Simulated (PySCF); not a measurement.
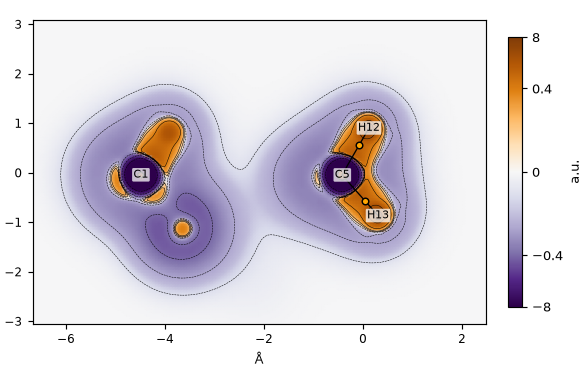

*C2H8O2Si, SMILES `CO[SiH2]OC`. Negative Laplacian of the density (−∇²ρ) in the plane of C1, C5, H12 and H13 (orange positive, purple negative, colour scale in a.u., logarithmic beyond ±0.04), with bond paths and bond critical points (dots).*

Level of theory: PBE0/def2-TZVP (PySCF), at a geometry from GFN2-xTB. No frequency check shows the geometry to be a minimum.

Cartesian coordinates (Å):

```
C1       2.0232   -0.8907    0.2109
O2       1.2817    0.0665   -0.4866
Si3     -0.0001    0.9392   -0.0001
O4      -1.2817    0.0663    0.4868
C5      -2.0231   -0.8908   -0.2110
H6       1.3740   -1.5972    0.7342
H7       2.6734   -0.4069    0.9439
H8       2.6385   -1.4330   -0.5089
H9      -0.1932    1.6765   -1.2379
H10      0.1932    1.6761    1.2386
H11     -1.3739   -1.5971   -0.7346
H12     -2.6383   -1.4333    0.5087
H13     -2.6733   -0.4068   -0.9439
```

Question: At which bond critical points in this plane is charge locally concentrated, and at which depleted?

Answer: Concentrated (∇²ρ < 0): C5–H12 (−1.02 a.u.); C5–H13 (−1.00 a.u.). At none is it depleted.

Question: Where along C5–H12 does the critical point lie?

Answer: 0.70 Å from C5 and 0.39 Å from H12.

The PySCF run took 20 s on 1 thread of Intel(R) Xeon(R) 6975P-C (Granite Rapids) (shared host), peak memory 0.79 GiB.
